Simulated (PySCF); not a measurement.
**C2H2O (oxirene) at PBE0/aug-cc-pVDZ**

Aim: the vertical ionisation energy of C2H2O (oxirene) at PBE0/aug-cc-pVDZ, from 2 runs. 

The calculation is run with PySCF 2.14.0.

1 further run of the same task is left out (set aside as unsound or not needed).

## (1) Starting point

C2H2O has 5 atoms, charge 0, and is taken as a singlet. As SMILES, `C1=CO1`. Geometry: relaxed at PBE0-D4/def2-TZVP.

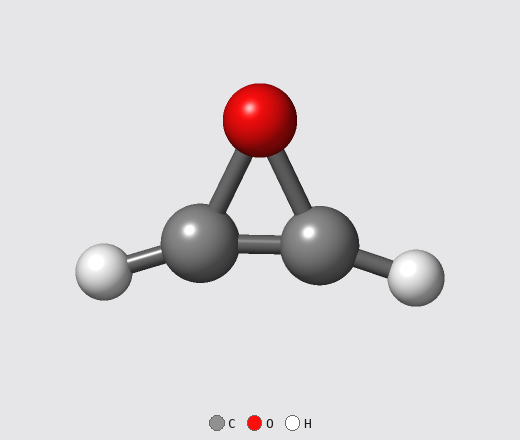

The structure, seen from a chosen angle (carbon grey, oxygen red, hydrogen white).

## (2) A single-point energy at PBE0/aug-cc-pVDZ

calc.py reads:

```python
from pyscf import gto, dft

mol = gto.M(
    atom='''
C     -1.040899    -0.340113    -0.532317
C      0.870200     0.782063     0.336863
O      0.758120    -1.962443     0.867403
H     -2.795207    -0.708742    -1.473476
H      2.207824     2.229197     0.801508
''',
    verbose=3,
    basis='aug-cc-pvdz',
    spin=0,
    unit='bohr',
    max_memory=1860,
)

ks = dft.RKS(mol)
ks.xc = 'pbe0'
ks.grids.level = 5
ks.conv_tol = 1e-10
ks.kernel()
if not ks.converged:
    ks = ks.newton().run(ks.mo_coeff, ks.mo_occ)

e_final = ks.e_tot
print(f'total energy: {e_final:.8f} hartree')
```

Command:

```bash
OMP_NUM_THREADS=1 python calc.py
```

Output:

```text
converged SCF energy = -152.319439014383
total energy: -152.31943901 hartree
```

Run time: 16 s. Hardware: 1 thread of Arm Neoverse V1, shared host; peak memory 0.41 GiB.

## (3) The doublet cation at the same level

geometry.xyz reads:

```xyz
5

C     -0.550820    -0.179980    -0.281690
C      0.460490     0.413850     0.178260
O      0.401180    -1.038480     0.459010
H     -1.479160    -0.375050    -0.779730
H      1.168330     1.179640     0.424140
```

calc.py reads:

```python
from pyscf import gto, dft

mol = gto.Mole()
mol.atom = 'geometry.xyz'
mol.spin = 1
mol.max_memory = 1860
mol.charge = 1
mol.basis = 'aug-cc-pvdz'
mol.verbose = 3
mol.build()

ks = dft.UKS(mol, xc='pbe0')
ks.conv_tol = 1e-10
ks.grids.level = 5
ks.kernel()
if not ks.converged:
    ks = ks.newton().run(ks.mo_coeff, ks.mo_occ)

e_final = ks.e_tot
print(f'total energy: {e_final:.8f} hartree')
```

Command:

```bash
OMP_NUM_THREADS=1 python calc.py
```

Output:

```text
converged SCF energy = -152.003151766061  <S^2> = 0.75412371  2S+1 = 2.0041195
total energy: -152.00315177 hartree
```

Run time: 21 s. Hardware: 1 thread of Arm Neoverse V1, shared host; peak memory 0.44 GiB.

## (4) What came out

Level: PBE0/aug-cc-pVDZ.

```
                                          quantity          value
                       singlet C2H2O: total energy  -152.31944 Eh
                      singlet C2H2O: dipole moment         2.30 D
                        singlet C2H2O: HOMO energy       -5.89 eV
                        singlet C2H2O: LUMO energy       -0.53 eV
                      singlet C2H2O: HOMO–LUMO gap        5.37 eV
                      doublet cation: total energy  -152.00315 Eh
doublet cation: HOMO energy (highest over α and β)      -15.97 eV
 doublet cation: LUMO energy (lowest over α and β)      -11.37 eV
                              doublet cation: ⟨S²⟩          0.754
vertical ionisation energy (to the doublet cation)       8.607 eV
```

**Reading.** Removing an electron at fixed nuclei costs 8.61 eV (830 kJ/mol). The negative HOMO energy of the first species, 5.89 eV, lies 2.71 eV below that difference. Mulliken charges (singlet C2H2O) run from -0.62 on O3 to +0.60 on C1; in a basis this large or diffuse they mean little. Mulliken charges (doublet cation) run from -0.29 on O3 to +0.84 on C1; in a basis this large or diffuse they mean little.
